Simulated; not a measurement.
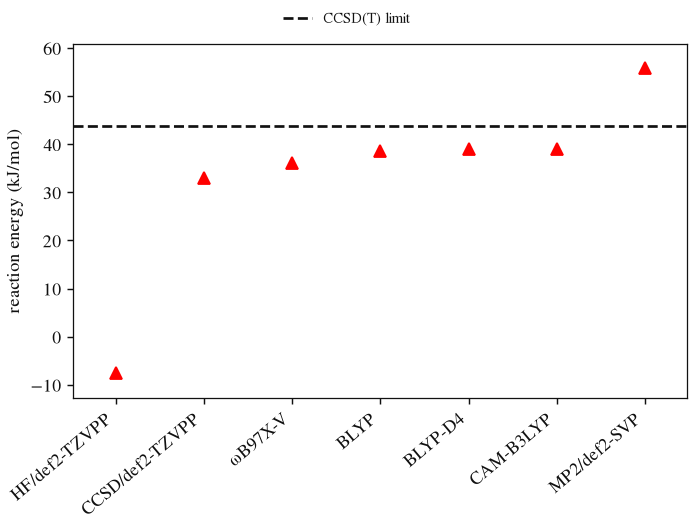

Electronic reaction energy of GeH₄O ([OH][GeH3]) + CF₃ (F[C](F)F) [doublet] → GeH₃O ([O][GeH3]) [doublet] + CHF₃ (FC(F)F) (SMILES in brackets) at several levels (functionals in def2-TZVPP unless a basis is named), isolated molecules at PBE0-D4 triple-zeta geometries, minima by their frequencies, no zero-point or thermal terms. The line is frozen-core CCSD(T) at the basis limit (MP2 extrapolated from triple and quadruple zeta, plus CCSD(T) less MP2 in a smaller set). No dispersion term is added to BLYP and CAM-B3LYP. The distance of CCSD/def2-TZVPP and MP2/def2-SVP to the limit includes basis error. The limit lies 6.0 kJ/mol from CCSD(T)/def2-TZVPP, so the line itself is uncertain by a part of that.

Question: Which level comes closest to the line (CCSD(T) limit), and which misses most?

Answer: Closest CAM-B3LYP (39.1 kJ/mol), against 43.7 kJ/mol; farthest HF/def2-TZVPP (−7.6 kJ/mol).

Question: What range do the values span, the line included?

Answer: From −7.6 kJ/mol (HF/def2-TZVPP) to 55.8 kJ/mol (MP2/def2-SVP).

Known limits of this run: no scalar relativity up to krypton; outer-core shells are correlated without core-valence functions, which makes the correlated values less sure.
